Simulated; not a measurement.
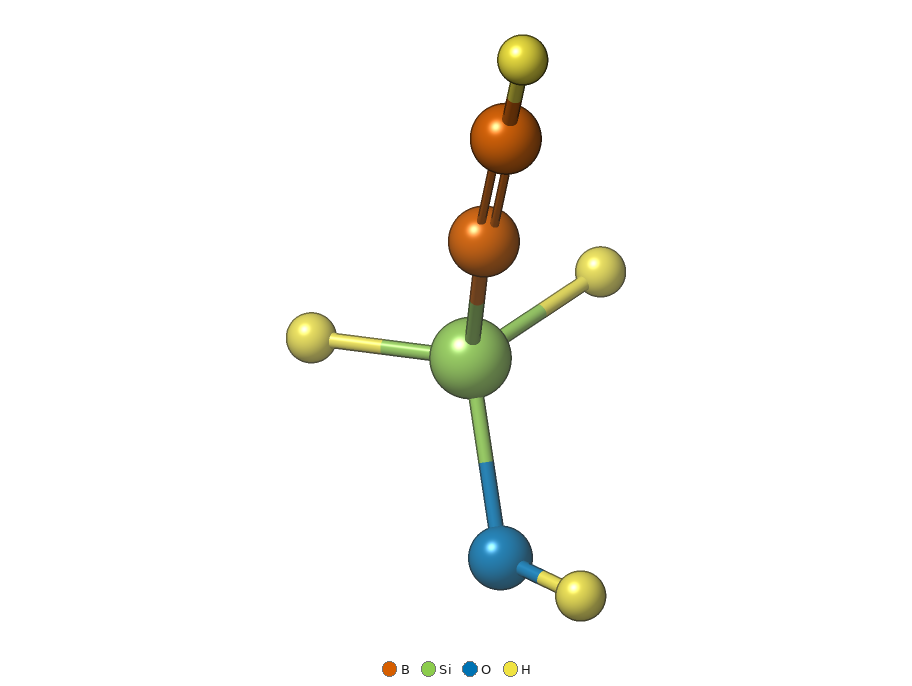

Computed geometry: PBE0-D4/def2-TZVP optimisation. No frequency run is at hand to confirm it as a minimum. Level of theory: RKS PBE-D4/def2-TZVPP.

What does the calculation give?

The species is B₂H₄OSi (`B=B[SiH2]O`).
- dispersion correction: −14.3 kJ/mol

The PBE-D4/def2-TZVPP run behind this (8 atoms in its input) took 3.5 s of wall time on 2 threads of Arm Neoverse V2. The host was shared with other jobs. The program was a development build.
